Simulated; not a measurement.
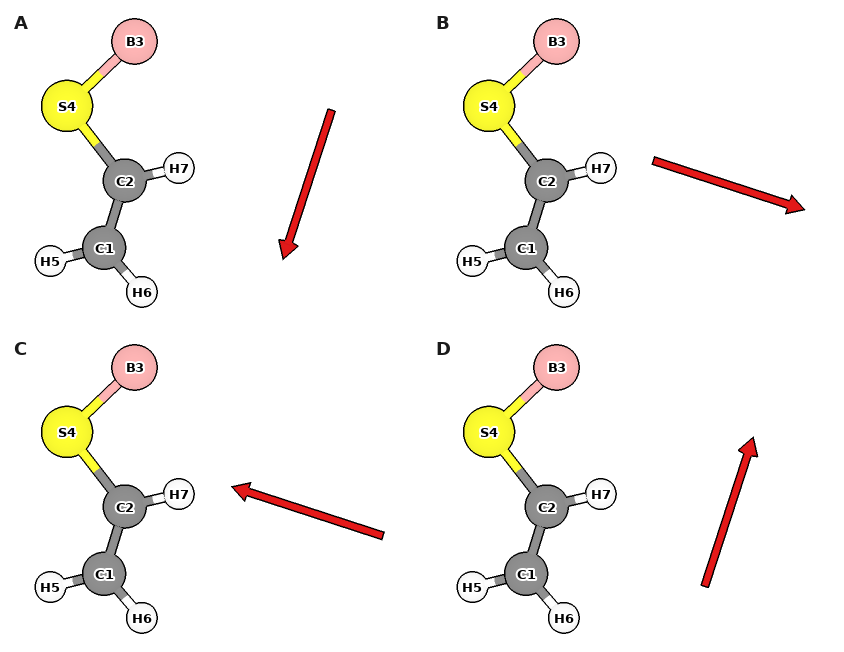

The same molecule four times, each with an arrow. Computed geometry: PBE-D4/def2-SVP optimisation. No frequency run is at hand to confirm it as a minimum. Properties computed with RKS PBE-D4/def2-SVP.

Which arrow points along the dipole moment, from the negative to the positive end?

A. The dipole moment is 2.66 D; it points from the side of B3 to the side of H5, H6 (the outermost atoms at the two ends).

Time and hardware: the run behind this (7 atoms in its input) took 18 s (wall time) on 2 threads of AMD EPYC 7R43. The host was shared with other jobs. The program was a development build.
